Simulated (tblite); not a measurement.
## Geometry relaxation, with input and output: C2H7F2Ge2

- system: C2H7F2Ge2, multiplicity 2
- method: GFN2-xTB geometry optimisation, gas phase (tblite 0.8.0)

It belongs to a series of runs on one base structure; here: H removed from Ge.

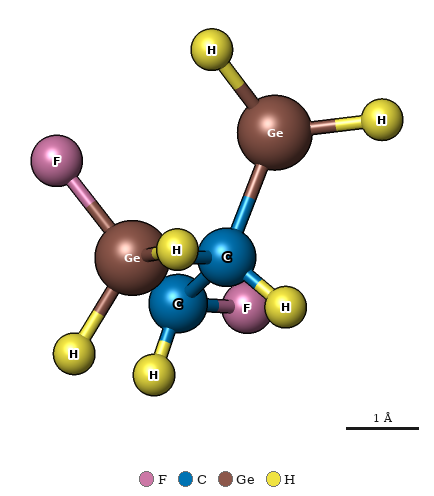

Figure 1. The structure as given in the input (ball-and-stick view, seen at a tilt). Sticks mark near contacts.

## Key numbers

```json
{"quantity": "outcome", "value": "converged"}
{"quantity": "total energy", "value": "−575.6967 eV"}
{"quantity": "hardware", "value": "1 CPU thread, shared host"}
{"quantity": "wall time", "value": "0.71 s"}
{"quantity": "peak memory", "value": "0.18 GiB"}
```

## The input
```
{"job": {"kind": "relax", "xc": "GFN2-xTB", "basis": "xTB"}, "charge": 0, "multiplicity": 2}
F      0.660100     2.336500    -0.873900
C     -0.322800     1.496900    -0.365200
C      0.239900     0.061700    -0.455100
Ge     1.862900    -0.136500     0.523300
Ge    -1.169100    -1.131200     0.158100
F     -1.145000    -1.141400     1.893000
H     -0.519100     1.737800     0.717900
H     -1.230600     1.552400    -0.964000
H      0.388300    -0.170900    -1.550600
H      1.708500    -0.835600     1.893500
H      3.063400    -0.599600    -0.298900
H     -0.996100    -2.588100    -0.335800
H     -2.544600    -0.581600    -0.360100
```

The first line tells a small driver script what to run in tblite; the rest is the geometry in Å.

Launch command:
```bash
OMP_NUM_THREADS=1 python <driver script> task.json out
```

## Log
```
step      E/eV     max force
  0    -574.89263    2.737
  1    -575.10956    1.961
  2    -575.29504    1.184
  3    -575.38222    0.965
  4    -575.43204    0.663
  5    -575.46456    0.448
  6    -575.48668    0.424
  7    -575.50180    0.423
  8    -575.51701    0.375
  9    -575.52836    0.297
 10    -575.53561    0.210
 11    -575.53996    0.146
 12    -575.54286    0.118
 13    -575.54548    0.129
 14    -575.54785    0.148
 15    -575.55015    0.147
 16    -575.55291    0.189
 17    -575.55616    0.201
 18    -575.55942    0.142
 19    -575.56254    0.131
 20    -575.56567    0.140
 21    -575.56883    0.182
 22    -575.57219    0.230
 23    -575.57600    0.217
 24    -575.58009    0.180
 25    -575.58423    0.190
 26    -575.58840    0.171
 27    -575.59234    0.149
 28    -575.59572    0.161
 29    -575.59826    0.146
 30    -575.60007    0.102
 31    -575.60150    0.091
 32    -575.60266    0.096
 33    -575.60388    0.116
 34    -575.60557    0.140
 35    -575.60757    0.112
 36    -575.60935    0.122
 37    -575.61083    0.117
 38    -575.61215    0.127
 39    -575.61371    0.096
 40    -575.61548    0.093
 41    -575.61730    0.111
 42    -575.61896    0.129
 43    -575.62077    0.117
 44    -575.62271    0.138
 45    -575.62481    0.167
 46    -575.62679    0.148
 47    -575.62905    0.111
 48    -575.63090    0.117
 49    -575.63423    0.182
 50    -575.63840    0.233
 51    -575.64269    0.206
 52    -575.64538    0.119
 53    -575.64679    0.123
 54    -575.64812    0.126
 55    -575.65004    0.196
 56    -575.65283    0.196
 57    -575.65799    0.137
 58    -575.66057    0.127
 59    -575.66494    0.136
 60    -575.66861    0.175
 61    -575.67121    0.163
 62    -575.67289    0.138
 63    -575.67458    0.121
 64    -575.67675    0.125
 65    -575.67959    0.159
 66    -575.68197    0.145
 67    -575.68418    0.136
 68    -575.68635    0.093
 69    -575.68822    0.112
 70    -575.68966    0.128
 71    -575.69061    0.103
 72    -575.69121    0.055
 73    -575.69175    0.089
 74    -575.69240    0.098
 75    -575.69334    0.087
 76    -575.69423    0.060
 77    -575.69488    0.059
 78    -575.69521    0.041
 79    -575.69540    0.034
 80    -575.69552    0.025
 81    -575.69564    0.030
 82    -575.69574    0.029
 83    -575.69586    0.033
 84    -575.69597    0.033
 85    -575.69606    0.031
 86    -575.69616    0.036
 87    -575.69626    0.039
 88    -575.69635    0.029
 89    -575.69643    0.020
 90    -575.69649    0.020
 91    -575.69654    0.018
 92    -575.69659    0.018
 93    -575.69662    0.014
 94    -575.69664    0.014
 95    -575.69666    0.012
 96    -575.69668    0.012
 97    -575.69670    0.013
 98    -575.69671    0.008
```

## Trajectory as extended XYZ (Å, eV, eV/Å), 8 of the 99 frames kept, from step=0 to step=98
```
13
Properties=species:S:1:pos:R:3:forces:R:3 step=0 energy=-574.89263
F     0.6601    2.3365   -0.8739   -0.6780  -0.0800   0.3830
C    -0.3228    1.4969   -0.3652    0.9010  -0.8810   0.6340
C     0.2399    0.0617   -0.4551   -1.4130   0.1240  -1.7270
Ge    1.8629   -0.1365    0.5233    1.7170   1.6390   1.3630
Ge   -1.1691   -1.1312    0.1581   -0.5430  -0.5700  -0.8500
F    -1.1450   -1.1414    1.8930   -0.1880  -0.0370   0.0050
H    -0.5191    1.7378    0.7179    0.2200   0.1830  -1.0010
H    -1.2306    1.5524   -0.9640   -0.0120   0.4780  -0.0750
H     0.3883   -0.1709   -1.5506    0.0090   0.2580   0.8990
H     1.7085   -0.8356    1.8935   -0.0290  -0.4900  -0.4300
H     3.0634   -0.5996   -0.2989   -0.1970  -0.6900  -0.0980
H    -0.9961   -2.5881   -0.3358   -0.0550   0.2840   0.4140
H    -2.5446   -0.5816   -0.3601    0.2690  -0.2190   0.4840
13
Properties=species:S:1:pos:R:3:forces:R:3 step=14 energy=-575.54785
F     0.6456    2.3668   -0.8226    0.0020  -0.0510   0.0670
C    -0.3254    1.4874   -0.3832   -0.0150  -0.0020   0.0200
C     0.2193    0.0795   -0.4849    0.0210   0.1310  -0.0660
Ge    1.9634    0.0790    0.5861    0.0420  -0.0230  -0.0140
Ge   -1.1846   -1.1845    0.0765    0.1040   0.0410  -0.0080
F    -1.2275   -1.1606    1.8195    0.0190   0.0090   0.0520
H    -0.5362    1.7559    0.6581   -0.0360   0.0080  -0.0220
H    -1.2192    1.6622   -0.9930    0.0060   0.0120  -0.0730
H     0.5017   -0.1169   -1.5229   -0.0540   0.0210   0.0340
H     1.7584   -0.9043    1.7695   -0.0130  -0.0360   0.0900
H     2.9775   -0.7523   -0.2646   -0.0240  -0.0480  -0.0610
H    -1.0105   -2.6445   -0.2286    0.0480  -0.0420   0.0180
H    -2.5670   -0.6671   -0.2277   -0.1000  -0.0190  -0.0360
13
Properties=species:S:1:pos:R:3:forces:R:3 step=28 energy=-575.59572
F     0.7001    2.4382   -0.5948    0.0690  -0.0080   0.0640
C    -0.3446    1.5573   -0.3855   -0.0110   0.0500  -0.0320
C     0.1933    0.1530   -0.4775    0.0280  -0.0350  -0.0640
Ge    1.9692    0.0018    0.5313    0.0660  -0.0280   0.0370
Ge   -1.1281   -1.1801    0.0940   -0.0950  -0.0760   0.1050
F    -1.1791   -1.0773    1.8380   -0.0440   0.0350   0.0140
H    -0.7596    1.7949    0.5976    0.0260  -0.0420   0.0620
H    -1.0853    1.7722   -1.1618   -0.1080   0.0280  -0.0290
H     0.4672   -0.0419   -1.5137    0.0300  -0.0130  -0.1030
H     1.7646   -0.9162    1.7897   -0.0410   0.0630  -0.0490
H     2.7697   -1.0032   -0.3774   -0.0330   0.0120   0.0200
H    -0.7974   -2.6318   -0.1112    0.0530  -0.0070  -0.0230
H    -2.5744   -0.8664   -0.2464    0.0600   0.0210  -0.0020
13
Properties=species:S:1:pos:R:3:forces:R:3 step=42 energy=-575.61896
F     0.7287    2.4525   -0.3687    0.0480   0.0210   0.0290
C    -0.3468    1.5786   -0.3739    0.0490   0.0130  -0.0100
C     0.1823    0.1763   -0.5502   -0.0230  -0.0150   0.0150
Ge    1.9695   -0.0402    0.4237   -0.0220   0.0250  -0.0070
Ge   -1.0630   -1.1913    0.1232   -0.0020   0.0050  -0.0870
F    -1.2225   -0.9604    1.8428    0.0370   0.0350   0.0660
H    -0.8493    1.7088    0.5917    0.0090   0.0130  -0.0630
H    -0.9925    1.9080   -1.1976   -0.0640  -0.0580   0.0960
H     0.4071   -0.0152   -1.6011   -0.0210   0.0450   0.0080
H     1.6704   -0.8082    1.7584    0.0190   0.0390  -0.0180
H     2.6067   -1.2053   -0.4112    0.0210  -0.0510   0.0210
H    -0.5848   -2.6096    0.0080   -0.0170  -0.0480   0.0250
H    -2.5102   -0.9935   -0.2627   -0.0350  -0.0220  -0.0750
13
Properties=species:S:1:pos:R:3:forces:R:3 step=56 energy=-575.65283
F     0.7636    2.4113   -0.2248   -0.0460  -0.0230  -0.0430
C    -0.3302    1.5538   -0.2926    0.0940   0.0760   0.0580
C     0.1726    0.1737   -0.6456    0.0350   0.0910  -0.0520
Ge    1.9941   -0.0731    0.2441   -0.0050   0.0460  -0.0310
Ge   -1.0162   -1.2222    0.0585   -0.0550  -0.0300   0.1860
F    -1.2532   -0.7582    1.7390   -0.0500  -0.0400  -0.1220
H    -0.7828    1.5786    0.7028   -0.0170   0.0160   0.0050
H    -1.0127    1.9865   -1.0344    0.0220  -0.0690   0.0590
H     0.2894    0.0869   -1.7240    0.0390  -0.0580  -0.0570
H     1.6171   -0.4800    1.6974    0.0610   0.0160   0.0730
H     2.5085   -1.4603   -0.2991   -0.0760  -0.0180  -0.0120
H    -0.5125   -2.6295    0.2052    0.0470  -0.0020  -0.0400
H    -2.4423   -1.1669   -0.4443   -0.0480  -0.0050  -0.0230
13
Properties=species:S:1:pos:R:3:forces:R:3 step=70 energy=-575.68966
F     0.7899    2.3975   -0.2894   -0.0030   0.0200  -0.0250
C    -0.2918    1.5321   -0.2149   -0.0100   0.0290   0.0230
C     0.1673    0.1686   -0.6606    0.0320   0.0380  -0.0150
Ge    2.0260   -0.1016    0.1213   -0.0100  -0.0130   0.0230
Ge   -1.0365   -1.2353    0.0090    0.0140  -0.1270  -0.0080
F    -1.4503   -0.7207    1.6281   -0.0290  -0.0060   0.0070
H    -0.5954    1.5194    0.8361   -0.0120   0.0640  -0.0070
H    -1.0879    1.9585   -0.8364    0.0420   0.0140   0.0280
H     0.2491    0.1278   -1.7475   -0.0580  -0.0180  -0.0020
H     1.8035   -0.1195    1.6697   -0.0040  -0.0060  -0.0420
H     2.2821   -1.6321   -0.1508    0.0240  -0.0140   0.0260
H    -0.4503   -2.6003    0.2545   -0.0230   0.0170  -0.0210
H    -2.4102   -1.2939   -0.6368    0.0360   0.0010   0.0130
13
Properties=species:S:1:pos:R:3:forces:R:3 step=84 energy=-575.69597
F     0.8070    2.3991   -0.3286    0.0150  -0.0090  -0.0030
C    -0.2767    1.5433   -0.1961   -0.0090  -0.0100  -0.0040
C     0.1549    0.1719   -0.6518   -0.0010   0.0020  -0.0040
Ge    2.0299   -0.1138    0.0876   -0.0160  -0.0080   0.0280
Ge   -1.0352   -1.2536    0.0069   -0.0180   0.0130  -0.0080
F    -1.5154   -0.7532    1.6128    0.0050   0.0000   0.0030
H    -0.5406    1.5520    0.8655   -0.0010   0.0060  -0.0030
H    -1.0914    1.9697   -0.7919    0.0110   0.0080   0.0170
H     0.1958    0.1345   -1.7412    0.0010  -0.0020  -0.0080
H     1.8298   -0.0470    1.6348    0.0020   0.0090  -0.0120
H     2.2631   -1.6654   -0.0844    0.0000   0.0130  -0.0100
H    -0.4419   -2.6115    0.2524    0.0080  -0.0100   0.0040
H    -2.3836   -1.3253   -0.6838    0.0030  -0.0120   0.0000
13
Properties=species:S:1:pos:R:3:forces:R:3 step=98 energy=-575.69671
F     0.8284    2.3860   -0.3135   -0.0020  -0.0030   0.0020
C    -0.2703    1.5455   -0.1917    0.0000   0.0010   0.0000
C     0.1445    0.1732   -0.6596   -0.0010  -0.0020   0.0000
Ge    2.0198   -0.1163    0.0784    0.0040  -0.0020   0.0010
Ge   -1.0355   -1.2588    0.0043    0.0060   0.0020   0.0040
F    -1.5232   -0.7489    1.6054   -0.0030   0.0000  -0.0010
H    -0.5354    1.5485    0.8696   -0.0010   0.0010  -0.0030
H    -1.0755    1.9933   -0.7833   -0.0030   0.0010   0.0010
H     0.1790    0.1403   -1.7494    0.0000   0.0010  -0.0010
H     1.8192   -0.0234    1.6227    0.0020  -0.0020  -0.0030
H     2.2464   -1.6699   -0.0777    0.0030  -0.0010   0.0010
H    -0.4225   -2.6064    0.2674   -0.0020   0.0070  -0.0020
H    -2.3793   -1.3627   -0.6904   -0.0030  -0.0030   0.0000
```

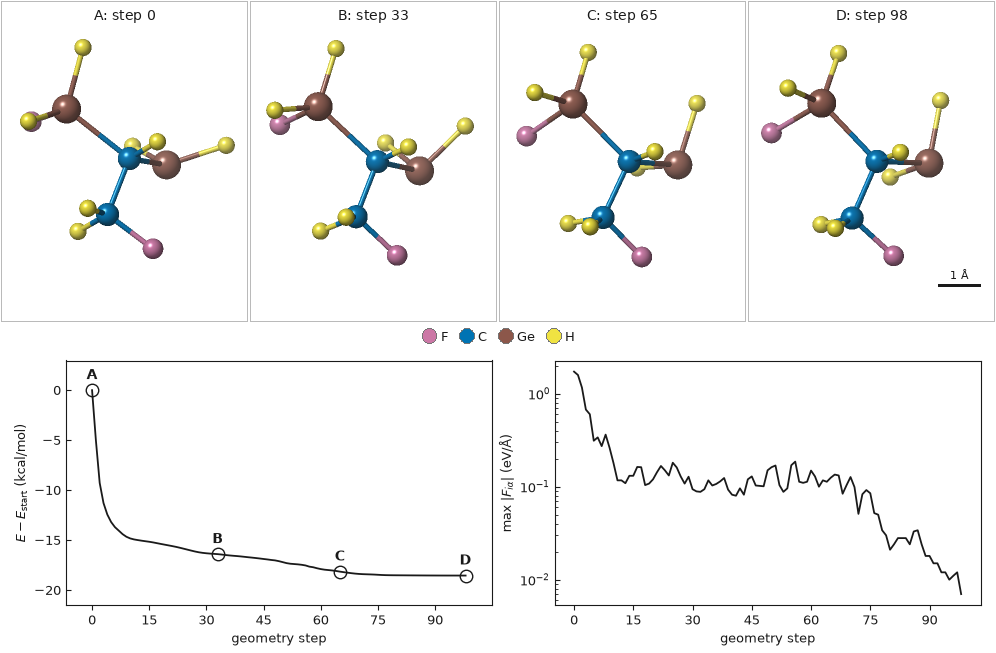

Figure 2. Frames of the relaxation (ball-and-stick view, seen at a tilt) above the curves, on which the letters mark them (steps are counted from 0).

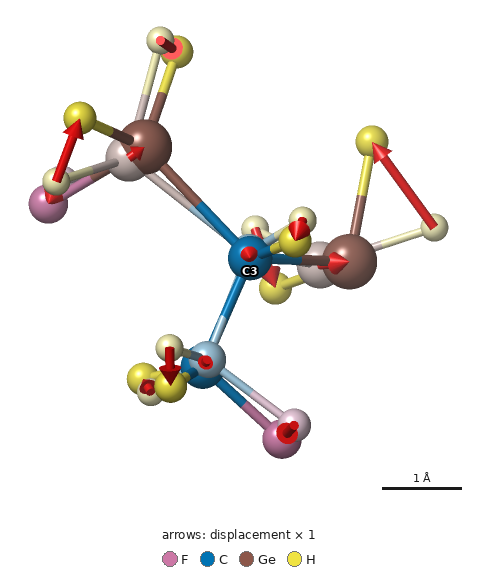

Figure 3. Start (faint) and end (solid) with the displacements as red arrows, at true length (ball-and-stick view, seen at a tilt). The two geometries are laid on each other by the best rigid fit. Over 98 geometry steps the energy falls by 18.5 kcal/mol. The largest force component goes from 1.7 to 0.007 eV/Å. The atom that moves furthest after the best rigid fit is H11 (1.35 Å). By element the largest moves are H 1.35 Å, F 0.60 Å, Ge 0.49 Å, C 0.26 Å. Distances before and after: C3–Ge4 1.905 → 2.036 Å, Ge5–H13 1.569 → 1.516 Å, Ge4–H11 1.527 → 1.578 Å, Ge5–H12 1.548 → 1.504 Å. Among the angles that change: H10–Ge4–H11 114.7° → 100.1°, C3–Ge4–H11 115.1° → 103.7°, C3–Ge4–H10 114.6° → 103.4°. (Atoms are counted from 1 in the order of the input.)

Hardware used: one thread of Intel Xeon at 2.6 GHz. The machine was shared with other jobs.
